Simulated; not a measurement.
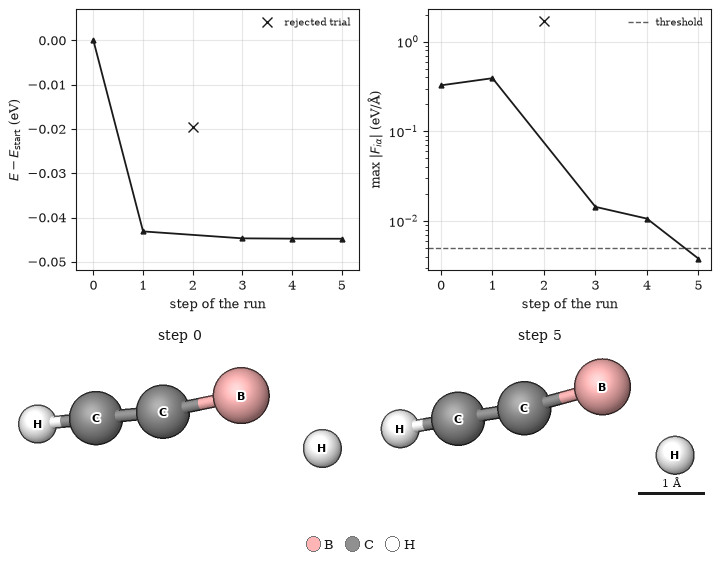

First and last geometry of a constrained relaxation of C2H2B (multiplicity 2), with the history of the run. The picture is a ball-and-stick view, seen at a tilt.

The calculation used UKS PBE0-D4/def2-TZVP.

Input file:
```yaml
crystal:
  periodic: [false, false, false]
  atoms:
    - {symbol: B, position_ang: [-0.995346, 0.879566, -0.399640]}
    - {symbol: C, position_ang: [0.031777, -0.008033, 0.102115]}
    - {symbol: C, position_ang: [0.878647, -0.714980, 0.626023]}
    - {symbol: H, position_ang: [-1.748087, 1.296745, -1.810934]}
    - {symbol: H, position_ang: [1.618086, -1.334175, 1.079486]}
basis:
  gaussian: {orbitals: def2-TZVP}
magnetization: {spin_polarized: true, initial_magnetization: 1}
hamiltonian: {xc: pbe0, dispersion: d4}
relax: {f_tol: 0.005, max_steps: 200, constraints: [{distance: [0, 3]}]}
```

What do the curves and the structures tell?

It converged. H4 moves most after the best rigid fit: 0.17 Å. Largest moves by element: H 0.17 Å, B 0.14 Å, C 0.06 Å. Among the contacts that change: B1–C2 1.447 → 1.465 Å, C2–C3 1.221 → 1.216 Å. Over 4 accepted moves (5 points after the start) the energy falls by 0.045 eV. Largest force component: 0.33 eV/Å at the start, 0.0038 eV/Å at the end. The line search rejected the trial step at point 2 of the run, counted from 0. The run took about 21 core-seconds on a shared host.

| step | E − E(0), eV | largest force component, eV/Å | note |
| --- | --- | --- | --- |
| 0 | 0.0000 | 0.3266 |  |
| 1 | -0.0431 | 0.3921 |  |
| 2 | -0.0194 | 1.7180 | rejected |
| 3 | -0.0447 | 0.0144 |  |
| 4 | -0.0448 | 0.0107 |  |
| 5 | -0.0448 | 0.0038 |  |
